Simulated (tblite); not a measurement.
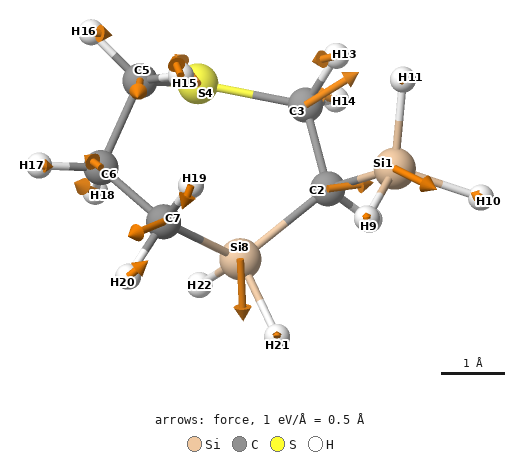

Starting geometry of C₅H₁₄SSi₂ with the computed forces as orange arrows. The picture is a ball-and-stick view, seen at a tilt.

Computed with GFN2-xTB geometry optimisation, gas phase in tblite. 

> What follows when this structure is relaxed?

It isn't relaxed: the largest force vector, on a Si atom, is 2.11 eV/Å. The final displacements have little in common with the starting forces (cosine between the two patterns 0.13). An H atom moves most after the best rigid fit: 2.00 Å. By element the largest moves are H 2.00 Å, C 0.56 Å, Si 0.55 Å, S 0.43 Å. Among the contacts that change: C–Si 1.836 → 1.913 Å, C–S 1.769 → 1.830 Å, C–H 1.128 → 1.090 Å, C–Si 1.871 → 1.905 Å. Among the angles between lasting bonds that change: C–S–C 114.4° → 101.8°, S–C–C 104.2° → 114.3°, S–C–H 113.3° → 104.6°. Among other motions, torsion angles change about C–Si by about 60°, C–C by about 45°, C–S by about 35°. The energy falls by 1.120 eV in 188 geometry steps. Cost: 2 s on 1 thread of Arm Neoverse V1, with other jobs on the host.
